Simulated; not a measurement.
## Electronic structure of C12H22O4 (SMILES CCC(C)(CC(C)(C)C(=O)OC)C(=O)OC) in real space

Input

```
crystal:
  periodic: [false, false, false]
  atoms:
    - {symbol: C, position_ang: [-1.767002, -0.886674, 2.524045]}
    - {symbol: C, position_ang: [-2.016935, -1.324742, 1.081334]}
    - {symbol: C, position_ang: [-1.184682, -0.627317, -0.052733]}
    - {symbol: C, position_ang: [-1.560300, -1.322347, -1.371190]}
    - {symbol: C, position_ang: [0.318789, -0.722790, 0.315046]}
    - {symbol: C, position_ang: [1.419969, -0.293811, -0.707994]}
    - {symbol: C, position_ang: [1.663839, -1.337827, -1.811056]}
    - {symbol: C, position_ang: [1.143122, 1.092311, -1.327831]}
    - {symbol: C, position_ang: [2.719089, -0.209389, 0.118482]}
    - {symbol: O, position_ang: [3.672065, -0.960726, 0.023484]}
    - {symbol: O, position_ang: [2.681840, 0.818692, 1.006053]}
    - {symbol: C, position_ang: [3.839344, 0.957238, 1.835380]}
    - {symbol: C, position_ang: [-1.610715, 0.845915, -0.031203]}
    - {symbol: O, position_ang: [-1.244758, 1.667544, 0.791708]}
    - {symbol: O, position_ang: [-2.508950, 1.142344, -1.005706]}
    - {symbol: C, position_ang: [-2.993545, 2.490265, -0.999249]}
    - {symbol: H, position_ang: [-1.905448, 0.204527, 2.652839]}
    - {symbol: H, position_ang: [-0.741249, -1.133422, 2.863017]}
    - {symbol: H, position_ang: [-2.470847, -1.406358, 3.205072]}
    - {symbol: H, position_ang: [-3.091546, -1.186557, 0.830607]}
    - {symbol: H, position_ang: [-1.823780, -2.415806, 0.982463]}
    - {symbol: H, position_ang: [-2.660298, -1.368869, -1.486585]}
    - {symbol: H, position_ang: [-1.164242, -0.794629, -2.257961]}
    - {symbol: H, position_ang: [-1.168155, -2.358886, -1.377551]}
    - {symbol: H, position_ang: [0.527903, -1.774186, 0.609790]}
    - {symbol: H, position_ang: [0.455086, -0.100444, 1.219735]}
    - {symbol: H, position_ang: [1.821579, -2.345579, -1.380284]}
    - {symbol: H, position_ang: [2.577595, -1.084139, -2.383256]}
    - {symbol: H, position_ang: [0.817864, -1.384898, -2.518852]}
    - {symbol: H, position_ang: [1.985110, 1.398076, -1.981814]}
    - {symbol: H, position_ang: [0.232029, 1.063687, -1.958871]}
    - {symbol: H, position_ang: [1.003705, 1.862754, -0.548597]}
    - {symbol: H, position_ang: [3.986564, 0.055405, 2.464616]}
    - {symbol: H, position_ang: [3.657793, 1.843223, 2.469983]}
    - {symbol: H, position_ang: [4.752158, 1.099283, 1.221555]}
    - {symbol: H, position_ang: [-3.727005, 2.556876, -1.822642]}
    - {symbol: H, position_ang: [-2.163142, 3.207052, -1.162090]}
    - {symbol: H, position_ang: [-3.472862, 2.734229, -0.029784]}
basis:
  gaussian: {orbitals: def2-TZVP, fitting: {mean_field: def2-universal-jkfit}, initial_orbitals: start.molden}
hamiltonian: {xc: pbe0, dispersion: d4}
scf: {omitted_lower_state_checks: [starts]}
output: {orbitals: {seedname: orbitals}}
```

Command:

```sh
dft run in.yaml --threads 2 --pin off --events-out ev --progress --plain --max-ram 22528MiB --backend cuda --devices 0, --max-vram 18GiB
```

Geometry: PBE-D4/def2-SVP.

The calculation used an electronic-structure code, RKS PBE0-D4/def2-TZVP.

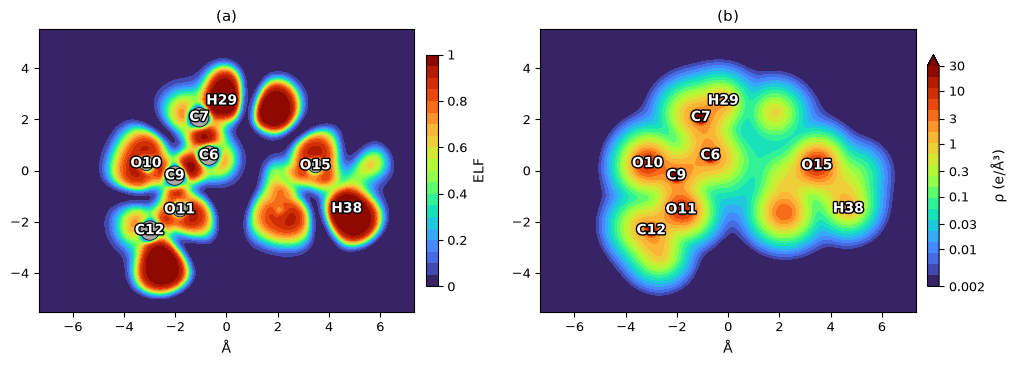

Figure 1. (a) ELF; (b) electron density on the plane of atoms C7, C6 and C9. Grey discs cover the atomic cores in the ELF map.

**What does the map show?**

- The section cuts through C, O and H sites.
- C–O (1.22 Å): the density is about 3.3 e/Å³ at the midpoint; the ELF peaks at about 0.85 between the atoms: a short, multiple covalent bond.
- C–C (1.54 Å): ρ at the midpoint is about 1.6 e/Å³; the ELF peaks at about 0.95 between the atoms, as expected for a shared electron pair.
- C–H (1.10 Å): ρ at the midpoint is about 1.9 e/Å³; the ELF climbs to about 1 towards the hydrogen, as it does in any bond to H; a covalent bond by its length.
- C–O (1.36 Å): the density is about 2.4 e/Å³ at the midpoint, with its minimum of 2 e/Å³ about 0.5 Å from C; the ELF peaks at about 0.90 between the atoms: a shared but strongly polarised pair.
- The ELF also peaks beside O14, O10 and O15, away from the bonds: lone-pair regions.

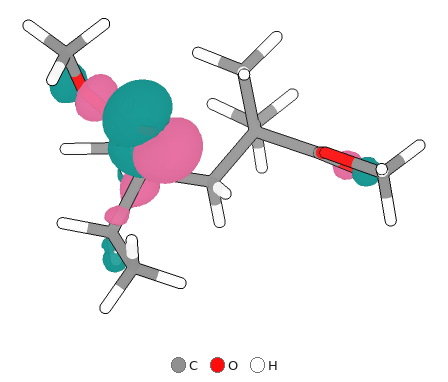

Figure 2. The HOMO−1 at ±0.15 Å⁻³ᐟ² (teal and pink are the two phases), seen at an oblique angle.

**Describe this orbital and give its energy.**

It lies mainly on O14 (about 55 %), C13 (about 10 %), O15 (about 10 %) and C3 (about 10 %). Its energy is −7.82 eV.

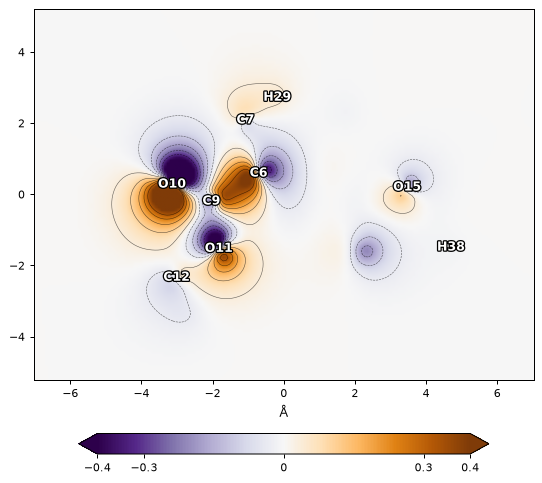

Figure 3. The HOMO on the plane of atoms C7, C6 and C9 (values in Å⁻³ᐟ²; the overall sign is arbitrary).

**Where does this orbital lie, and at what energy?**

Its weight (Hirshfeld) is mainly on O10 (about 55 %), C9 (about 10 %), O11 (about 10 %) and C6 (about 10 %). Its energy is −7.69 eV.

The PBE0-D4/def2-TZVP single point behind this (38 atoms in its input) needed 4.4 s of wall time on one NVIDIA H100 GPU, with 2 threads of AMD EPYC 7R13. The host and GPU were shared, so the time is rough. The program was a development build.
